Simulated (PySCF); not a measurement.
**NMR shielding calculation of C3H11F2NO2Si2**

- system: C3H11F2NO2Si2, SMILES CO[Si@H](F)N[Si@](C)(F)OC
- method: GIAO PBE/def2-SVP NMR shielding, non-relativistic, gas phase (PySCF 2.14.0)

Some settings of this run were made unusual or wrong on purpose. The geometry comes from this level: MMFF94s.

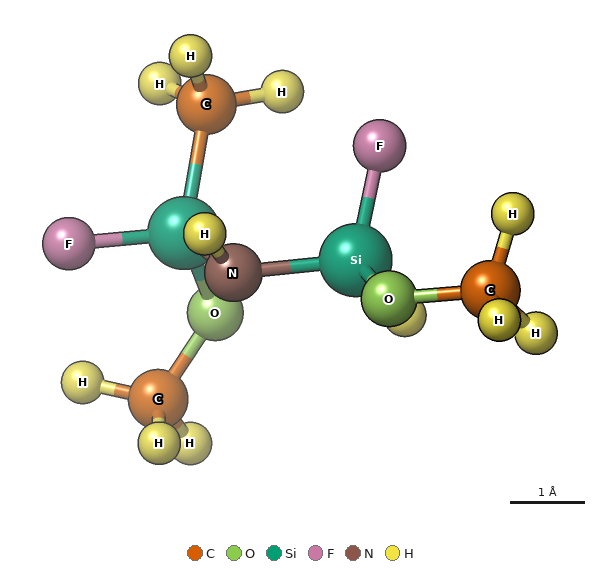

**Figure 1.** The structure (ball-and-stick view, seen at a tilt).

**Input file**
```
{"job": {"xc": "PBE", "basis": "def2-SVP", "kind": "nmr", "pop": false}, "charge": 0, "multiplicity": 1}
C      3.883000     0.140000     0.032000
O      2.617700     0.811300     0.009900
Si     1.260000    -0.121400    -0.049100
F      1.316100    -0.966100    -1.409200
N     -0.012900     0.967900    -0.179600
Si    -1.503100     0.201000    -0.307700
C     -1.718800    -0.953100    -1.726200
F     -2.538000     1.401700    -0.533900
O     -1.836800    -0.466000     1.177000
C     -2.412300     0.370900     2.178600
H      4.658300     0.900000     0.086700
H      4.026100    -0.437800    -0.884100
H      3.967700    -0.505700     0.920200
H      1.155800    -0.992000     1.131700
H      0.139400     1.548700    -1.005700
H     -2.774000    -1.239900    -1.815500
H     -1.408500    -0.493800    -2.663200
H     -1.148900    -1.886100    -1.595500
H     -3.396100     0.742200     1.877800
H     -2.531900    -0.224200     3.088200
H     -1.751600     1.219200     2.422100
```

The first line tells a small driver script what to run in PySCF; the rest is the geometry in Å.

Machine: 1 CPU thread, shared host.

Run as:
```bash
OMP_NUM_THREADS=1 python <driver script> task.json out
```

**What the program printed**
```
coarse grid: 18736 points
cycle   1  E = -1103.0428807709  dE =  1.150e+00  |g| = 1.336e+00  |ddm| = 4.694e+00
cycle   2  E = -1102.1215244607  dE =  9.214e-01  |g| = 2.550e+00  |ddm| = 3.961e+00
cycle   3  E = -1103.3685286731  dE = -1.247e+00  |g| = 3.186e-01  |ddm| = 2.927e+00
cycle   4  E = -1103.3880322921  dE = -1.950e-02  |g| = 1.102e-01  |ddm| = 3.467e-01
cycle   5  E = -1103.3901408273  dE = -2.109e-03  |g| = 3.405e-02  |ddm| = 1.067e-01
cycle   6  E = -1103.3903745719  dE = -2.337e-04  |g| = 1.099e-02  |ddm| = 3.840e-02
cycle   7  E = -1103.3904027833  dE = -2.821e-05  |g| = 1.536e-03  |ddm| = 1.054e-02
cycle   8  E = -1103.3904032698  dE = -4.865e-07  |g| = 7.262e-04  |ddm| = 2.311e-03
final grid: 173184 points
cycle   9  E = -1103.5860087288  dE =  2.869e-07  |g| = 2.197e-02  |ddm| = 3.900e-02
cycle  10  E = -1103.5857528221  dE =  2.559e-04  |g| = 4.210e-02  |ddm| = 4.692e-02
cycle  11  E = -1103.5861054234  dE = -3.526e-04  |g| = 4.355e-03  |ddm| = 3.293e-02
cycle  12  E = -1103.5861097818  dE = -4.358e-06  |g| = 3.790e-04  |ddm| = 4.329e-03
cycle  13  E = -1103.5861098055  dE = -2.373e-08  |g| = 1.973e-04  |ddm| = 5.202e-04
cycle  14  E = -1103.5861098118  dE = -6.248e-09  |g| = 3.874e-05  |ddm| = 1.772e-04
cycle  15  E = -1103.5861098121  dE = -2.892e-10  |g| = 1.210e-05  |ddm| = 5.080e-05
```

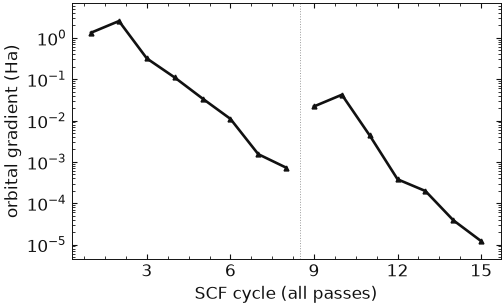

**Figure 2.** Convergence of the self-consistent field: orbital gradient against the SCF cycle. The dotted line marks the change from a coarse to the final integration grid. The first 8 cycles use a coarse grid, the final grid takes over at cycle 9, and the field converges after 15 cycles in all.

```
converged SCF energy = -1103.5861098121

GIAO shielding tensors (ppm)
atom      isotropic    diamagn.    paramagn.     s11        s22        s33       span
  0 C      140.106     239.692     -99.585    113.404    116.818    190.097     76.693
  1 O      283.724     396.821    -113.097    201.601    322.806    326.765    125.164
  2 Si     428.831     889.274    -460.443    407.108    421.653    457.732     50.624
  3 F      304.177     473.221    -169.043    266.074    295.491    350.967     84.892
  4 N      208.938     321.019    -112.081    173.776    219.411    233.627     59.851
  5 Si     414.493     888.024    -473.531    390.819    408.774    443.887     53.068
  6 C      191.306     251.949     -60.643    185.745    188.251    199.923     14.178
  7 F      320.318     467.811    -147.493    284.432    323.589    352.934     68.502
  8 O      294.647     396.448    -101.800    247.737    303.793    332.411     84.674
  9 C      139.899     239.751     -99.852    114.006    116.418    189.274     75.268
 10 H       27.980      26.402       1.578     23.877     25.724     34.340     10.463
 11 H       27.920      27.861       0.059     23.195     26.153     34.412     11.217
 12 H       27.921      28.160      -0.238     23.918     25.521     34.324     10.406
 13 H       26.562      35.672      -9.111     22.497     25.882     31.307      8.810
 14 H       30.567      34.414      -3.846     24.228     29.582     37.891     13.663
 15 H       31.330      28.649       2.680     26.659     28.481     38.849     12.190
 16 H       31.486      31.876      -0.390     27.716     29.632     37.110      9.394
 17 H       31.052      33.466      -2.414     26.823     30.206     36.127      9.304
 18 H       27.741      26.681       1.060     23.018     25.521     34.684     11.666
 19 H       27.952      27.921       0.031     23.860     25.526     34.471     10.610
 20 H       27.559      30.535      -2.976     23.153     25.504     34.020     10.867
```

**Outcome**

```json
{"quantity": "outcome", "value": "converged"}
{"quantity": "total energy", "value": "−1103.586110 hartree"}
{"quantity": "HOMO", "value": "−6.49 eV"}
{"quantity": "LUMO", "value": "0.09 eV"}
{"quantity": "dipole moment", "value": "1.29 D"}
{"quantity": "isotropic shielding, C", "value": "139.9 to 191.3 ppm"}
{"quantity": "isotropic shielding, O", "value": "283.7 to 294.6 ppm"}
{"quantity": "isotropic shielding, Si", "value": "414.5 to 428.8 ppm"}
{"quantity": "isotropic shielding, F", "value": "304.2 to 320.3 ppm"}
{"quantity": "isotropic shielding, N", "value": "208.9 ppm"}
{"quantity": "wall time", "value": "53 s"}
{"quantity": "peak memory", "value": "0.88 GiB"}
```

Some settings of this run were drawn to be unusual or wrong. It converged; results that depend on the unusual settings are not reference values.

Hardware: one thread of Arm Neoverse V1. The machine was shared with other jobs.
